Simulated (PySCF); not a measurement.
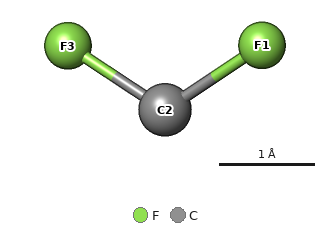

Fig. 1: The input geometry (ball-and-stick view, seen at a tilt; atoms are numbered from 1 in the order of the input). Bond lengths as drawn: C–F 1.32 Å.

# Geometry relaxation, with input and output: CF2

The run: geometry relaxation of CF2. Method and program: B3LYP/6-31G*, RKS (PySCF 2.14.0).

The geometry comes from this level: GFN2-xTB symmetrised. Figures and captions count atoms from 1; the log counts them from 0 in places.

## The input (job.py)
```python
import numpy
from pyscf import gto, dft, symm
from pyscf.hessian import thermo
from pyscf.geomopt.geometric_solver import kernel as optimise

mol = gto.M(
    atom='F 0.442714 0.994737 0.353748; C 0.372417 -0.310325 0.170601; F -0.678151 -0.798545 -0.461598',
    max_memory=1860,
    spin=0,
    charge=0,
    verbose=3,
    basis='6-31g*',
)

mf = dft.RKS(mol)
mf.xc = 'b3lyp'
mf.grids.level = 4
mf.conv_tol = 1e-10
converged, mol_eq = optimise(mf, maxsteps=80)
print('converged:', converged)
print(mol_eq.tostring())

mf.reset(mol_eq)
mol = mol_eq
mf.kernel()
etot = mf.e_tot
print('Final energy', etot)
hess = mf.Hessian().kernel()
modes = thermo.harmonic_analysis(mol, hess)
print('frequencies (1/cm)', numpy.round(modes['freq_wavenumber'], 1))
symm.geom.TOLERANCE = 1e-3  # for the symmetry number
th = thermo.thermo(mf, modes['freq_au'], 298.15, 101325)
thermo.dump_thermo(mol, th)
```

Command:
```bash
OMP_NUM_THREADS=1 python job.py
```

## What the program printed
```
#|     Arguments passed to driver run_optimizer():      |#
customengine              <pyscf.geomopt.geometric_solver.PySCFEngine object>
maxiter                   80
----------------------------------------------------------
Custom engine selected.
Bonds will be generated from interatomic distances less than 1.20 times sum of covalent radii
9 internal coordinates being used (instead of 9 Cartesians)
Internal coordinate system (atoms numbered from 1):
Distance 1-2
Distance 2-3
Angle 1-2-3
Translation-X 1-3
Translation-Y 1-3
Translation-Z 1-3
Rotation-A 1-3
Rotation-B 1-3
Rotation-C 1-3
<class 'geometric.internal.Distance'> : 2
<class 'geometric.internal.Angle'> : 1
<class 'geometric.internal.TranslationX'> : 1
<class 'geometric.internal.TranslationY'> : 1
<class 'geometric.internal.TranslationZ'> : 1
<class 'geometric.internal.RotationA'> : 1
<class 'geometric.internal.RotationB'> : 1
<class 'geometric.internal.RotationC'> : 1
> ===== Optimization Info: ====
> Job type: Energy minimization
> Maximum number of optimization cycles: 80
> Initial / maximum trust radius (Angstrom): 0.100 / 0.300
> Convergence Criteria:
> Will converge when all 5 criteria are reached:
>  |Delta-E| < 1.00e-06
>  RMS-Grad  < 3.00e-04
>  Max-Grad  < 4.50e-04
>  RMS-Disp  < 1.20e-03
>  Max-Disp  < 1.80e-03
> === End Optimization Info ===

Geometry optimization cycle 1
Cartesian coordinates (Angstrom)
 Atom        New coordinates             dX        dY        dZ
   F   0.442714   0.994737   0.353748    0.000000  0.000000  0.000000
   C   0.372417  -0.310325   0.170601    0.000000  0.000000  0.000000
   F  -0.678151  -0.798545  -0.461598    0.000000  0.000000  0.000000

WARN: Mole.unit (angstrom) is changed to Bohr

converged SCF energy = -237.671936194257
--------------- RKS_Scanner gradients ---------------
         x                y                z
0 F     0.0381259185     0.0072762253     0.0217860482
1 C    -0.0441430239     0.0367958961    -0.0202201714
2 F     0.0060264594    -0.0440671963    -0.0015632534
----------------------------------------------
cycle 1: E = -237.671936194  dE = -237.672  norm(grad) = 0.087597
Step    0 : Gradient = 5.057e-02/6.092e-02 (rms/max) Energy = -237.6719361943
Hessian Eigenvalues: 5.00000e-02 5.00000e-02 5.00000e-02 ... 2.50000e-01 6.19949e-01 6.20002e-01

Geometry optimization cycle 2
Cartesian coordinates (Angstrom)
 Atom        New coordinates             dX        dY        dZ
   F   0.364766   0.944369   0.305281   -0.077948 -0.050368 -0.048467
   C   0.433473  -0.361227   0.198573    0.061056 -0.050902  0.027972
   F  -0.661320  -0.697307  -0.441120    0.016831  0.101238  0.020478
converged SCF energy = -237.686346061884
--------------- RKS_Scanner gradients ---------------
         x                y                z
0 F     0.0012403796    -0.0003025419     0.0006507048
1 C    -0.0018745029     0.0015689555    -0.0008576707
2 F     0.0006208226    -0.0012660008     0.0001928834
----------------------------------------------
cycle 2: E = -237.686346062  dE = -0.0144099  norm(grad) = 0.00328479
Step    1 : Displace = 9.834e-02/1.047e-01 (rms/max) Trust = 1.000e-01 (=) Grad = 1.896e-03/2.591e-03 (rms/max) E (change) = -237.6863460619 (-1.441e-02) Quality = 0.771
Hessian Eigenvalues: 5.00000e-02 5.00000e-02 5.00000e-02 ... 4.24977e-01 6.19975e-01 6.22459e-01

Geometry optimization cycle 3
Cartesian coordinates (Angstrom)
 Atom        New coordinates             dX        dY        dZ
   F   0.362278   0.942947   0.303709   -0.002487 -0.001422 -0.001571
   C   0.435809  -0.362965   0.199728    0.002336 -0.001738  0.001155
   F  -0.660725  -0.694156  -0.440239    0.000595  0.003151  0.000881
converged SCF energy = -237.686357399222
--------------- RKS_Scanner gradients ---------------
         x                y                z
0 F    -0.0002651046    -0.0005582262    -0.0002060154
1 C    -0.0001072500     0.0000939492    -0.0000483704
2 F     0.0003589492     0.0004670410     0.0002405103
----------------------------------------------
cycle 3: E = -237.686357399  dE = -1.13373e-05  norm(grad) = 0.000922944
Step    2 : Displace = 3.232e-03/3.358e-03 (rms/max) Trust = 1.414e-01 (+) Grad = 5.329e-04/6.514e-04 (rms/max) E (change) = -237.6863573992 (-1.134e-05) Quality = 0.788
Hessian Eigenvalues: 4.99553e-02 5.00000e-02 5.00000e-02 ... 4.58912e-01 6.19974e-01 6.98830e-01

Geometry optimization cycle 4
Cartesian coordinates (Angstrom)
 Atom        New coordinates             dX        dY        dZ
   F   0.362852   0.943554   0.304055    0.000573  0.000607  0.000346
   C   0.435746  -0.362755   0.199767   -0.000064  0.000210  0.000039
   F  -0.660875  -0.695048  -0.440251   -0.000150 -0.000891 -0.000012
converged SCF energy = -237.686358442125
--------------- RKS_Scanner gradients ---------------
         x                y                z
0 F     0.0000000356    -0.0000999301    -0.0000094375
1 C    -0.0000840090     0.0000691887    -0.0000383210
2 F     0.0000704916     0.0000330450     0.0000338382
----------------------------------------------
cycle 4: E = -237.686358442  dE = -1.0429e-06  norm(grad) = 0.000174912
Step    3 : Displace = 7.154e-04/8.508e-04 (rms/max) Trust = 2.000e-01 (+) Grad = 1.010e-04/1.154e-04 (rms/max) E (change) = -237.6863584421 (-1.043e-06) Quality = 1.093
Hessian Eigenvalues: 4.93185e-02 5.00000e-02 5.00000e-02 ... 4.72833e-01 6.19587e-01 6.28909e-01

Geometry optimization cycle 5
Cartesian coordinates (Angstrom)
 Atom        New coordinates             dX        dY        dZ
   F   0.362942   0.943678   0.304071    0.000091  0.000124  0.000015
   C   0.435984  -0.362740   0.199966    0.000238  0.000015  0.000199
   F  -0.660726  -0.695268  -0.439972    0.000149 -0.000220  0.000279
converged SCF energy = -237.686358464115
--------------- RKS_Scanner gradients ---------------
         x                y                z
0 F     0.0000027759    -0.0000058355     0.0000024651
1 C    -0.0000144133     0.0000065118    -0.0000069675
2 F    -0.0000019062     0.0000015407    -0.0000094137
----------------------------------------------
cycle 5: E = -237.686358464  dE = -2.19901e-08  norm(grad) = 2.10037e-05
```

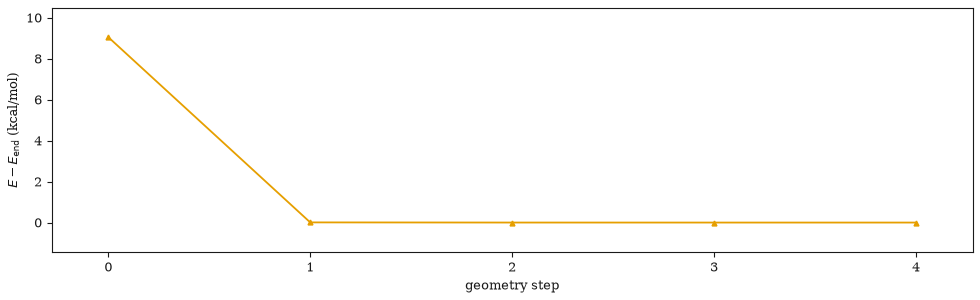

Fig. 2: Progress of the relaxation, step by step (steps are counted from 0).

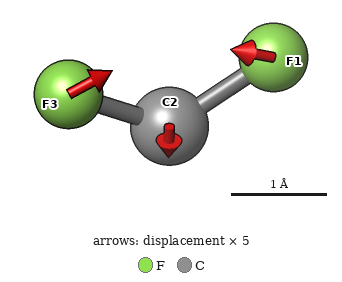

Fig. 3: The starting structure with the displacements as red arrows, magnified 5 times (ball-and-stick view, seen at a tilt). The two geometries are laid on each other by the best rigid fit. The largest moves after the best rigid fit, 0.11 Å, are those of F1 and F3. By element the largest moves are F 0.11 Å, C 0.09 Å. Among the contacts that change: C2–F3 1.320 → 1.313 Å. Among the angles that change: F1–C2–F3 118.3° → 104.1°. The energy falls by 9.05 kcal/mol in 4 geometry steps. The largest force component goes from 2.3 to 0.00074 eV/Å. (Atoms are counted from 1 in the order of the input.)

```
Step    4 : Displace = 6.799e-05/7.868e-05 (rms/max) Trust = 2.828e-01 (+) Grad = 1.213e-05/1.728e-05 (rms/max) E (change) = -237.6863584641 (-2.199e-08) Quality = 0.880
Hessian Eigenvalues: 4.93185e-02 5.00000e-02 5.00000e-02 ... 4.72833e-01 6.19587e-01 6.28909e-01
Converged! =D

converged: True
F           0.36294215        0.94367811        0.30407083
C           0.43598413       -0.36273988        0.19996644
F          -0.66072592       -0.69526791       -0.43997226
converged SCF energy = -237.686358464121
Final energy -237.686358464121
frequencies (1/cm) [ 657.7 1146.4 1251.8]
temperature 298.1500 [K]
pressure 101325.00 [Pa]
Rotational constants [GHz] 85.06765 12.40828 10.82876
Symmetry number 2
Zero-point energy (ZPE) 0.00696 [Eh]   18278.548 [J/mol]
                           tot       elec      trans        rot        vib
Entropy [J/mol/K]       240.954      0.000    157.537     81.554      1.863
Cv [J/mol/K]             30.501      0.000     12.472     12.472      5.558
Cp [J/mol/K]             38.816      0.000     20.786     12.472      5.558
Internal energy [J/mol]                      3718.434   3718.434  18712.374
Internal energy [Eh]   -237.67640  -237.68636
Enthalpy [J/mol]                             6197.391   3718.434  18712.374
Enthalpy [Eh]          -237.67545
Gibbs free energy [J/mol]                  -40772.357 -20596.834  18156.838
Gibbs free energy [Eh] -237.70282
```

## Trajectory as extended XYZ (Å, eV, eV/Å), 5 frames, from step=0 to step=4
```
3
Properties=species:S:1:pos:R:3:forces:R:3 step=0 energy=-6467.38286
F     0.4427    0.9947    0.3537   -1.9605  -0.3742  -1.1203
C     0.3724   -0.3103    0.1706    2.2699  -1.8921   1.0398
F    -0.6782   -0.7985   -0.4616   -0.3099   2.2660   0.0804
3
Properties=species:S:1:pos:R:3:forces:R:3 step=1 energy=-6467.77497
F     0.3648    0.9444    0.3053   -0.0638   0.0156  -0.0335
C     0.4335   -0.3612    0.1986    0.0964  -0.0807   0.0441
F    -0.6613   -0.6973   -0.4411   -0.0319   0.0651  -0.0099
3
Properties=species:S:1:pos:R:3:forces:R:3 step=2 energy=-6467.77528
F     0.3623    0.9429    0.3037    0.0136   0.0287   0.0106
C     0.4358   -0.3630    0.1997    0.0055  -0.0048   0.0025
F    -0.6607   -0.6942   -0.4402   -0.0185  -0.0240  -0.0124
3
Properties=species:S:1:pos:R:3:forces:R:3 step=3 energy=-6467.77530
F     0.3629    0.9436    0.3041    0.0000   0.0051   0.0005
C     0.4357   -0.3628    0.1998    0.0043  -0.0036   0.0020
F    -0.6609   -0.6950   -0.4403   -0.0036  -0.0017  -0.0017
3
Properties=species:S:1:pos:R:3:forces:R:3 step=4 energy=-6467.77531
F     0.3629    0.9437    0.3041   -0.0001   0.0003  -0.0001
C     0.4360   -0.3627    0.2000    0.0007  -0.0003   0.0004
F    -0.6607   -0.6953   -0.4400    0.0001  -0.0001   0.0005
```

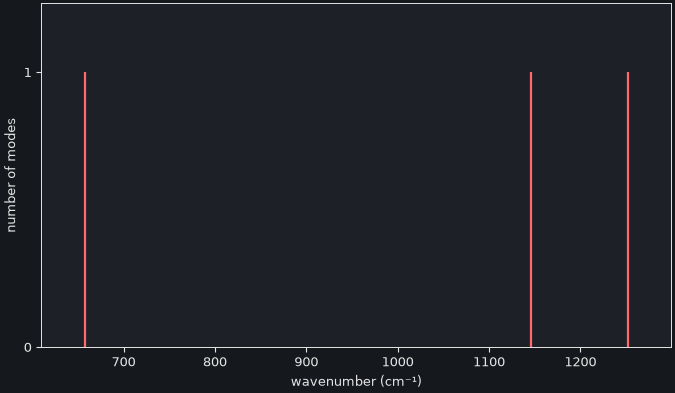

Fig. 4: Harmonic vibrational wavenumbers from the force constants; neighbouring modes closer than 3 cm⁻¹ are counted in one stick. 3 modes from 658 to 1252 cm⁻¹, none imaginary.

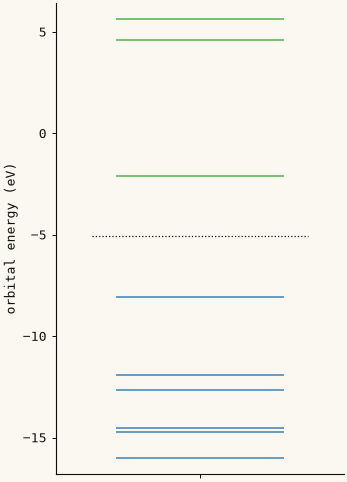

Fig. 5: Orbital energies near the frontier; the dotted line parts filled from empty levels, and levels within 0.02 eV of each other stand side by side. Highest filled −8.06 eV, lowest empty −2.09 eV, 5.97 eV apart.

## Results in brief

- outcome: converged
- total energy: −237.686358 hartree
- basis functions: 42
- HOMO: −8.06 eV
- LUMO: −2.09 eV
- zero-point energy: 0.006962 hartree
- dipole moment: 0.63 D
- wavenumbers, lowest and highest: 658 and 1252 cm⁻¹
- hardware: 1 thread of Arm Neoverse V1, 24 GiB of memory available, shared host
- wall time: 29 s
- peak memory: 0.63 GiB
